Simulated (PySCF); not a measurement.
# C$_{7}$H$_{5}$CuO (Cu(CO)Ph): what the fields show

Input

```
{"job": {"kind": "uv", "xc": "wB97X-D", "basis": "def2-SVPD", "ip": false, "nstates": 15}, "charge": 0, "multiplicity": 1}
Cu    -0.013847    -0.038539     2.471355
C     -0.019893    -0.071024     4.314045
O     -0.027169    -0.085608     5.443504
C     -0.005769    -0.007714     0.562313
C     -1.192274    -0.113312    -0.190413
C     -1.191220    -0.096327    -1.585646
C      0.010607     0.028470    -2.281453
C      1.204198     0.135715    -1.569377
C      1.188743     0.117199    -0.173917
H     -2.157124    -0.211946     0.318706
H     -2.133702    -0.180231    -2.134610
H      0.016509     0.042095    -3.374691
H      2.153454     0.233754    -2.104555
H      2.148057     0.203658     0.347969
```

Command:

```sh
OMP_NUM_THREADS=1 python probes_run.py task.json out
```

Geometry: PBE0-D3(BJ)/def2-SVP.

These are results of wB97X-D/def2-SVPD, SCF density, gas phase in PySCF, not measurements.

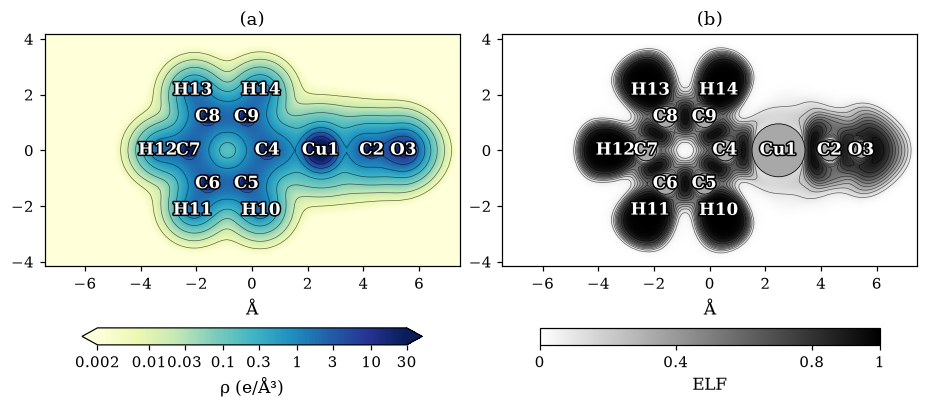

Figure 1. (a) total electron density; (b) electron localisation function on the molecular plane. Grey discs cover the atomic cores in the ELF map.

Q: What does the map show?

A:
- The section cuts through Cu, C, O and H sites.
- C–O (1.13 Å): ρ at the midpoint is about 4.1 e/Å³; the ELF peaks at about 0.85 between the atoms: a multiple bond.
- C–C (1.39 Å): ρ is about 2.1 e/Å³ halfway; the ELF peaks at about 0.95 between the atoms: localised, covalent bonding.
- C–Cu (1.84 Å): ρ at the midpoint is about 0.83 e/Å³; the ELF peaks at about 0.90 in the valence shell of C, 0.5 Å from its nucleus, and is about 0.20 at the midpoint.
- C–H (1.09 Å): ρ at the midpoint is about 1.9 e/Å³; the ELF climbs to about 1 towards the hydrogen, as it does in any bond to H (an ordinary covalent bond to hydrogen).
- C–Cu (1.91 Å): ρ at the midpoint is about 0.8 e/Å³; the ELF peaks at about 0.95 in the valence shell of C, 0.6 Å from its nucleus, and is about 0.40 at the midpoint.
- The ELF also peaks beside O3, away from the bonds: lone-pair regions.

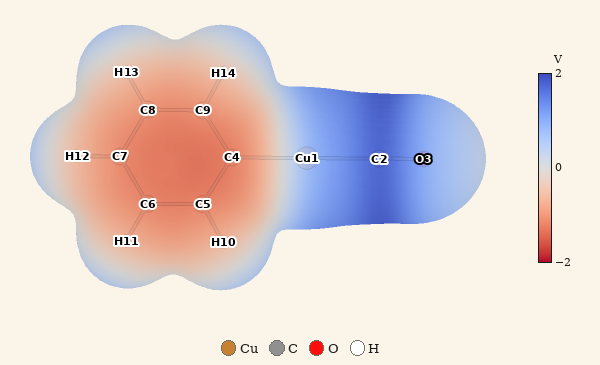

Figure 2. The molecular electrostatic potential painted on the density surface at 0.002 e/bohr³, seen across its widest extent; the colour scale runs from red (negative) to blue (positive).

Q: Describe the electrostatic potential map.

A: The most negative region (about −1.3 V) lies over the π face of the C atoms, the most positive (about +1.8 V) over C2.

Q: How polar is the molecule by this calculation?

A: Its dipole moment is 3.90 D.

Timing: the TDDFT wB97X-D/def2-SVPD run behind this (14 atoms in its input) needed 93 s of wall time on one thread of Arm Neoverse V1, with a peak memory of 1.2 GiB. The host was shared with other jobs.
